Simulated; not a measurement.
Geometry relaxation of C3H4F (charge +1) (part 2 of 2)

Continued. System: C3H4F, charge +1. Method: RKS PBE-D4/def2-SVP.

Geometry of the input (Å):
```
C  -0.8128  0.7686  0.4560
C  -0.3046  -0.3278  -0.2012
C  -1.1163  -1.2012  -0.7376
F  1.0561  -0.5069  -0.2952
H  -1.8859  0.9248  0.5388
H  -0.1406  1.4938  0.9015
H  1.4055  -1.2275  -0.7274
H  1.6220  0.1003  0.0778
```

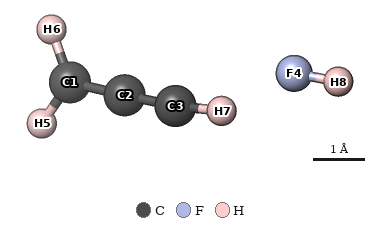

**Figure 1.** The geometry at step 23 of the log (ball-and-stick view, seen at a tilt; atoms are numbered from 1 in the order of the input).

**Trajectory as extended XYZ, continued**
```
8
Properties=species:S:1:pos:R:3:forces:R:3 step=10 energy=-5868.64191
C    -1.3519    0.9160    0.5169    0.0718  -0.4307   0.0691
C    -0.8882   -0.1776   -0.1180    0.1214  -1.3826  -0.9174
C    -0.3941   -1.2338   -0.7426   -0.3993   2.4116   1.4034
F     1.8403   -0.4810   -0.2716    3.8406   0.7138   0.4671
H    -2.4292    1.1344    0.6686   -0.0136  -0.0146  -0.1143
H    -0.6070    1.6077    0.9753   -0.1472  -0.0210  -0.1334
H     0.8229   -1.1444   -0.6842   -1.5415  -1.3682  -0.8094
H     2.8304   -0.5972   -0.3318   -1.9322   0.0917   0.0349
8
Properties=species:S:1:pos:R:3:forces:R:3 step=11 energy=-5869.17638
C    -1.4265    0.9183    0.5590   -0.4105   0.2593  -0.0706
C    -0.9202   -0.1666   -0.0373    0.2248  -1.4481  -0.5823
C    -0.3805   -1.1830   -0.6432    0.0787   2.0813   0.7521
F     2.0167   -0.4930   -0.3171    1.5039   0.2702   0.1133
H    -2.5030    1.2204    0.5038    0.2767  -0.1625   0.1198
H    -0.7035    1.5694    1.0996   -0.1648   0.0801  -0.0276
H     0.7856   -1.1893   -0.7140   -0.8625  -1.1080  -0.3198
H     2.9547   -0.6520   -0.4381   -0.6463   0.0277   0.0150
8
Properties=species:S:1:pos:R:3:forces:R:3 step=12 energy=-5869.54472
C    -1.5151    0.9381    0.5917   -0.0332   0.4348  -0.1065
C    -0.9388   -0.1178    0.0016    0.3636  -1.0663  -0.7219
C    -0.3210   -1.0457   -0.6259   -2.1341   1.8892   1.3015
F     2.1974   -0.5436   -0.3694   -0.1952   0.1888   0.1098
H    -2.5957    1.1919    0.5185    0.0868  -0.0976   0.1049
H    -0.8090    1.6373    1.1032   -0.3343  -0.0508   0.0979
H     0.7006   -1.3067   -0.7455    1.7050  -1.1572  -0.6957
H     3.1048   -0.7293   -0.4614    0.5413  -0.1408  -0.0900
8
Properties=species:S:1:pos:R:3:forces:R:3 step=13 energy=-5869.46796 accepted=F
C    -1.5982    1.0229    0.5588   -0.4274  -0.0302   0.9626
C    -0.9726   -0.0471    0.0506   -0.6387   0.6381  -0.0756
C    -0.3529   -0.9451   -0.5483    3.9943  -2.0614  -0.9823
F     2.3731   -0.5891   -0.4221   -0.6802   0.0264   0.0223
H    -2.7049    1.1764    0.5098    0.3447   0.1320  -0.1974
H    -0.9622    1.6725    1.2019   -0.2731   0.2881  -0.1719
H     0.7740   -1.4469   -0.8102   -2.9173   1.1933   0.5445
H     3.2669   -0.8193   -0.5277    0.5976  -0.1862  -0.1021
8
Properties=species:S:1:pos:R:3:forces:R:3 step=14 energy=-5869.73267
C    -1.5537    0.9648    0.5957    0.0294   0.2422   0.0226
C    -0.9513   -0.0924    0.0306    0.0412  -0.4797  -0.4182
C    -0.3246   -0.9993   -0.5869    0.6048   0.4522   0.4596
F     2.2665   -0.5601   -0.3832    0.6271  -0.1413  -0.0617
H    -2.6328    1.1912    0.5053   -0.0888  -0.0284   0.0376
H    -0.8809    1.6634    1.1370   -0.2087   0.1056   0.1378
H     0.7116   -1.3788   -0.7962   -0.5199  -0.2380  -0.2041
H     3.1885   -0.7645   -0.4896   -0.4852   0.0873   0.0265
8
Properties=species:S:1:pos:R:3:forces:R:3 step=15 energy=-5869.83120
C    -1.5753    0.9931    0.5812    0.1755  -0.0197   0.3850
C    -0.9473   -0.0719    0.0474   -0.0131  -0.2082  -0.4198
C    -0.2876   -0.9610   -0.5459    0.5139   0.2066   0.2534
F     2.3208   -0.5809   -0.3970    0.0496  -0.0639  -0.0230
H    -2.6601    1.1876    0.4977   -0.0917   0.0309  -0.0943
H    -0.9289    1.6785    1.1734   -0.2422   0.1405  -0.0187
H     0.6669   -1.4527   -0.8410   -0.4264  -0.0784  -0.0570
H     3.2347   -0.7685   -0.5030    0.0345  -0.0078  -0.0256
8
Properties=species:S:1:pos:R:3:forces:R:3 step=16 energy=-5869.91508
C    -1.6342    1.0075    0.6053    0.2700  -0.0595   0.1764
C    -0.9440   -0.0316    0.0786   -0.0097  -0.0065  -0.2930
C    -0.2256   -0.8843   -0.4938    0.2796   0.0959   0.2394
F     2.4210   -0.6500   -0.4299    0.0305  -0.0889  -0.0428
H    -2.7173    1.1744    0.4448   -0.0301  -0.0307  -0.0528
H    -1.0567    1.7239    1.2342   -0.2287   0.0035  -0.0310
H     0.6561   -1.4604   -0.8399   -0.3038   0.0776   0.0163
H     3.3240   -0.8554   -0.5865   -0.0077   0.0086  -0.0126
8
Properties=species:S:1:pos:R:3:forces:R:3 step=17 energy=-5869.94143
C    -1.6602    1.0169    0.6123    0.2129  -0.0873   0.1386
C    -0.9442   -0.0082    0.0893    0.0062   0.0437  -0.2319
C    -0.2018   -0.8492   -0.4681    0.1928   0.1097   0.2151
F     2.4536   -0.7225   -0.4713    0.0697  -0.0590  -0.0280
H    -2.7432    1.1637    0.4267    0.0013  -0.0339  -0.0456
H    -1.1175    1.7422    1.2612   -0.1917  -0.0201  -0.0438
H     0.6681   -1.4351   -0.8224   -0.2364   0.0565   0.0153
H     3.3684   -0.8838   -0.6150   -0.0548  -0.0096  -0.0197
8
Properties=species:S:1:pos:R:3:forces:R:3 step=18 energy=-5869.99121
C    -1.7243    1.0359    0.6283    0.0712  -0.0361   0.0922
C    -0.9299    0.0587    0.1167    0.0719   0.1520  -0.0982
C    -0.1196   -0.7466   -0.3970   -0.1241   0.1316   0.1921
F     2.5374   -0.8418   -0.5291    0.2179  -0.0762  -0.0636
H    -2.8053    1.1221    0.3641    0.2261  -0.0345   0.0287
H    -1.2842    1.7846    1.3373   -0.1875  -0.2283  -0.2063
H     0.7084   -1.3711   -0.7731   -0.0632   0.0759   0.0360
H     3.4409   -1.0178   -0.7344   -0.2123   0.0156   0.0190
8
Properties=species:S:1:pos:R:3:forces:R:3 step=19 energy=-5870.03309
C    -1.7838    1.0412    0.6342   -0.1767   0.2533   0.1729
C    -0.9070    0.1424    0.1432    0.0506  -0.0063  -0.0714
C    -0.0527   -0.6354   -0.3264    0.1249  -0.1575  -0.0492
F     2.6031   -0.9638   -0.5588    0.1374  -0.0397  -0.0556
H    -2.8440    1.0689    0.3012    0.0755  -0.0100   0.0204
H    -1.4409    1.7865    1.3877   -0.1096  -0.0814  -0.0688
H     0.7797   -1.2591   -0.6928    0.0357   0.0514   0.0337
H     3.4688   -1.1567   -0.8755   -0.1379  -0.0098   0.0180
8
Properties=species:S:1:pos:R:3:forces:R:3 step=20 energy=-5870.04262
C    -1.8260    1.0686    0.6139   -0.3133  -0.1802   0.4655
C    -0.8897    0.2132    0.1452    0.1404   0.0322  -0.1283
C     0.0004   -0.5548   -0.2820   -0.2413   0.2325   0.1206
F     2.6622   -1.0234   -0.5881    0.7285  -0.2638  -0.3573
H    -2.8861    1.0167    0.2718    0.2133   0.1083  -0.0908
H    -1.5800    1.7739    1.4443   -0.0063  -0.0318  -0.2788
H     0.8639   -1.1545   -0.6000    0.2321  -0.1217  -0.0662
H     3.4785   -1.3155   -0.9924   -0.7534   0.2246   0.3353
8
Properties=species:S:1:pos:R:3:forces:R:3 step=21 energy=-5869.92796 accepted=F
C    -1.9106    0.9727    0.7193    0.1325   1.3465  -1.3603
C    -0.8863    0.2380    0.1938   -0.1524  -0.2942   0.4544
C     0.0590   -0.4650   -0.2445   -0.5928   0.4736   0.3630
F     2.7278   -1.0889   -0.6226    0.7905  -0.4049  -0.4941
H    -2.9110    1.0255    0.1722    0.6107  -0.4495   0.7625
H    -1.6922    1.8238    1.4394   -0.2077  -0.9380  -0.0592
H     0.9713   -1.0043   -0.5445    0.2552  -0.1215  -0.1600
H     3.4652   -1.4775   -1.1004   -0.8360   0.3880   0.4936
8
Properties=species:S:1:pos:R:3:forces:R:3 step=22 energy=-5870.07220
C    -1.8570    1.0537    0.6280   -0.1806   0.0110   0.2535
C    -0.8811    0.2379    0.1665    0.0466   0.0025  -0.0399
C     0.0389   -0.5007   -0.2481   -0.1787   0.1739   0.0739
F     2.6862   -1.0660   -0.6081    0.2908  -0.1096  -0.1425
H    -2.8992    0.9990    0.2346    0.2016   0.0431   0.0024
H    -1.6418    1.7748    1.4544   -0.0504  -0.1159  -0.2298
H     0.9192   -1.0820   -0.5680    0.1697  -0.0815  -0.0443
H     3.4582   -1.3925   -1.0465   -0.2992   0.0767   0.1268
8
Properties=species:S:1:pos:R:3:forces:R:3 step=23 energy=-5870.08720
C    -1.8877    1.0476    0.6335   -0.0650   0.0161   0.1704
C    -0.8778    0.2660    0.1836   -0.0027   0.0015  -0.0176
C     0.0714   -0.4417   -0.2196   -0.0514   0.0921   0.0219
F     2.7204   -1.1140   -0.6195    0.1564  -0.0625  -0.0812
H    -2.9162    0.9739    0.2131    0.1469   0.0226   0.0114
H    -1.7040    1.7711    1.4631   -0.0589  -0.0970  -0.1734
H     0.9710   -1.0042   -0.5391    0.0648  -0.0144  -0.0079
H     3.4462   -1.4746   -1.1024   -0.1901   0.0416   0.0764
8
Properties=species:S:1:pos:R:3:forces:R:3 step=24 energy=-5870.10433
C    -1.9163    1.0334    0.6382    0.0754  -0.0393   0.0215
C    -0.8623    0.3005    0.2049    0.0228  -0.0034  -0.0173
C     0.1296   -0.3556   -0.1857   -0.0157   0.0196   0.0151
F     2.7465   -1.1545   -0.6227    0.0682  -0.0249  -0.0246
H    -2.9222    0.9276    0.1800    0.0403   0.0063   0.0109
H    -1.7824    1.7572    1.4711   -0.0522  -0.0292  -0.0513
H     1.0533   -0.8949   -0.5033   -0.0593   0.0636   0.0237
H     3.3770   -1.5894   -1.1697   -0.0795   0.0072   0.0219
8
Properties=species:S:1:pos:R:3:forces:R:3 step=25 energy=-5870.11319
C    -1.9260    1.0130    0.6410    0.0809  -0.0070  -0.1104
C    -0.8379    0.3237    0.2210    0.0887  -0.0110   0.0091
C     0.1881   -0.2851   -0.1614   -0.1906   0.0873   0.0749
F     2.7582   -1.1806   -0.6114   -0.0051   0.0419   0.0638
H    -2.9113    0.8825    0.1488   -0.0127  -0.0294   0.0161
H    -1.8466    1.7424    1.4732   -0.0049  -0.0269   0.0272
H     1.1292   -0.7959   -0.4762   -0.0108   0.0196  -0.0004
H     3.2696   -1.6759   -1.2223    0.0545  -0.0744  -0.0803
8
Properties=species:S:1:pos:R:3:forces:R:3 step=26 energy=-5870.06502 accepted=F
C    -1.9089    0.9969    0.6256   -1.4591   0.9207   0.5651
C    -0.8173    0.3594    0.2370   -0.3592   0.1019   0.1099
C     0.1918   -0.2401   -0.1235    1.8469  -0.9571  -0.7096
F     2.7709   -1.1715   -0.6364   -0.0214   0.0199   0.0200
H    -2.8842    0.8486    0.1179   -0.0001  -0.0159  -0.0090
H    -1.8741    1.7085    1.4764   -0.0342   0.0114   0.0103
H     1.1389   -0.7323   -0.4448    0.0008  -0.0471   0.0465
H     3.2062   -1.7453   -1.2393    0.0262  -0.0338  -0.0331
8
Properties=species:S:1:pos:R:3:forces:R:3 step=27 energy=-5870.10632 accepted=F
C    -1.9234    1.0368    0.6158   -0.1836  -0.3337   0.3287
C    -0.8273    0.3502    0.2156    0.0846   0.1113  -0.0822
C     0.2030   -0.2597   -0.1500   -0.0483   0.0392   0.0065
F     2.7686   -1.1893   -0.6181    0.0899  -0.0699  -0.0739
H    -2.9178    0.8517    0.1512    0.1397   0.1358  -0.0643
H    -1.8749    1.7211    1.4931    0.0344   0.0428  -0.2016
H     1.1482   -0.7730   -0.4568   -0.0604   0.0304   0.0256
H     3.2467   -1.7137   -1.2380   -0.0562   0.0441   0.0611
8
Properties=species:S:1:pos:R:3:forces:R:3 step=28 energy=-5870.11568
C    -1.9280    1.0171    0.6364   -0.0730   0.0079   0.0164
C    -0.8357    0.3357    0.2223    0.0415   0.0174   0.0032
C     0.1901   -0.2719   -0.1550    0.0259  -0.0186  -0.0098
F     2.7705   -1.1873   -0.6155    0.0580  -0.0475  -0.0536
H    -2.9138    0.8729    0.1467    0.0258   0.0030   0.0071
H    -1.8598    1.7369    1.4792   -0.0033  -0.0183  -0.0220
H     1.1326   -0.7828   -0.4690   -0.0293   0.0293   0.0164
H     3.2675   -1.6963   -1.2324   -0.0456   0.0268   0.0422
8
Properties=species:S:1:pos:R:3:forces:R:3 step=29 energy=-5870.11938
C    -1.9438    1.0086    0.6343   -0.0178   0.0112   0.0101
C    -0.8220    0.3643    0.2372    0.0069   0.0089  -0.0005
C     0.2248   -0.2159   -0.1254    0.0287  -0.0029   0.0024
F     2.7979   -1.2108   -0.6423   -0.0384   0.0317   0.0311
H    -2.9137    0.8433    0.1203    0.0225  -0.0035   0.0070
H    -1.9135    1.7205    1.4858   -0.0104  -0.0162  -0.0172
H     1.1779   -0.7112   -0.4304   -0.0062   0.0011  -0.0037
H     3.2157   -1.7746   -1.2667    0.0147  -0.0302  -0.0292
8
Properties=species:S:1:pos:R:3:forces:R:3 step=30 energy=-5870.11837 accepted=F
C    -1.9529    0.9974    0.6333    0.0614   0.0070  -0.0385
C    -0.8065    0.3853    0.2502    0.0170  -0.0092  -0.0002
C     0.2596   -0.1686   -0.1019   -0.0886   0.0630   0.0463
F     2.8128   -1.2197   -0.6623    0.0963  -0.2307  -0.2384
H    -2.9068    0.8166    0.0949    0.0244  -0.0141   0.0187
H    -1.9578    1.7039    1.4900   -0.0055  -0.0312  -0.0128
H     1.2217   -0.6483   -0.4015    0.0223  -0.0282  -0.0212
H     3.1532   -1.8425   -1.2900   -0.1273   0.2433   0.2461
8
Properties=species:S:1:pos:R:3:forces:R:3 step=31 energy=-5870.12009
C    -1.9432    1.0047    0.6334   -0.0025  -0.0003   0.0023
C    -0.8125    0.3726    0.2413   -0.0046   0.0139   0.0033
C     0.2395   -0.1999   -0.1190   -0.0116   0.0135   0.0104
F     2.7952   -1.2116   -0.6454   -0.0259   0.0278   0.0286
H    -2.9070    0.8305    0.1113    0.0159  -0.0020   0.0056
H    -1.9279    1.7137    1.4875   -0.0041  -0.0131  -0.0133
H     1.1931   -0.6928   -0.4252    0.0108  -0.0070  -0.0056
H     3.1861   -1.7931   -1.2711    0.0220  -0.0328  -0.0313
8
Properties=species:S:1:pos:R:3:forces:R:3 step=32 energy=-5870.12026
C    -1.9453    0.9983    0.6311   -0.0567   0.0211   0.0278
C    -0.7993    0.3897    0.2507   -0.0193   0.0175   0.0019
C     0.2628   -0.1664   -0.1025    0.0302  -0.0088  -0.0052
F     2.7978   -1.2163   -0.6620    0.0376  -0.0771  -0.0764
H    -2.8977    0.8088    0.0936    0.0124   0.0036   0.0048
H    -1.9577    1.7000    1.4912    0.0009  -0.0086  -0.0150
H     1.2194   -0.6528   -0.4080    0.0305  -0.0230  -0.0138
H     3.1432   -1.8371   -1.2813   -0.0356   0.0753   0.0760
8
Properties=species:S:1:pos:R:3:forces:R:3 step=33 energy=-5870.12018 accepted=F
C    -1.9477    1.0022    0.6325    0.0628  -0.0659  -0.0119
C    -0.8029    0.3894    0.2488    0.0692  -0.0234  -0.0296
C     0.2590   -0.1707   -0.1070   -0.0297   0.0222   0.0140
F     2.7980   -1.2194   -0.6592    0.0151  -0.0358  -0.0364
H    -2.9011    0.8127    0.1001   -0.0283  -0.0016  -0.0250
H    -1.9560    1.7021    1.4915    0.0041   0.0347   0.0293
H     1.2175   -0.6614   -0.4151   -0.0730   0.0330   0.0219
H     3.1566   -1.8309   -1.2788   -0.0202   0.0368   0.0377
8
Properties=species:S:1:pos:R:3:forces:R:3 step=34 energy=-5870.12051
C    -1.9464    0.9986    0.6326   -0.0215   0.0110   0.0091
C    -0.7996    0.3917    0.2498   -0.0037   0.0054  -0.0019
C     0.2626   -0.1646   -0.1047    0.0053  -0.0003   0.0014
F     2.7952   -1.2211   -0.6613    0.0189  -0.0335  -0.0323
H    -2.8987    0.8082    0.0959    0.0045   0.0004   0.0034
H    -1.9582    1.7005    1.4920   -0.0005  -0.0045  -0.0049
H     1.2181   -0.6532   -0.4123    0.0135  -0.0113  -0.0079
H     3.1503   -1.8359   -1.2793   -0.0166   0.0327   0.0330
8
Properties=species:S:1:pos:R:3:forces:R:3 step=35 energy=-5870.12058
C    -1.9470    0.9990    0.6336   -0.0006   0.0005   0.0001
C    -0.8000    0.3942    0.2469    0.0008  -0.0005  -0.0003
C     0.2617   -0.1631   -0.1090   -0.0004   0.0007  -0.0005
F     2.7933   -1.2283   -0.6549    0.0000  -0.0005  -0.0001
H    -2.9006    0.8060    0.1005   -0.0001  -0.0001   0.0003
H    -1.9572    1.7013    1.4925    0.0002  -0.0002   0.0002
H     1.2160   -0.6541   -0.4182   -0.0002  -0.0003  -0.0004
H     3.1570   -1.8308   -1.2786    0.0003   0.0003   0.0007
```

**Results in brief**

- outcome: converged
- total energy: −5870.1206 eV
- mean-field energy: −5870.0496 eV
- dispersion energy: −0.0710 eV
- SCF solution under orbital rotations: stable
- largest force (length of the vector) at the end: 0.001 eV/Å
- hardware: 2 threads of Arm Neoverse V2, 23 GiB of memory available, shared host
- wall time: 28 s (CPU time 51 s)
- peak memory: 0.12 GiB
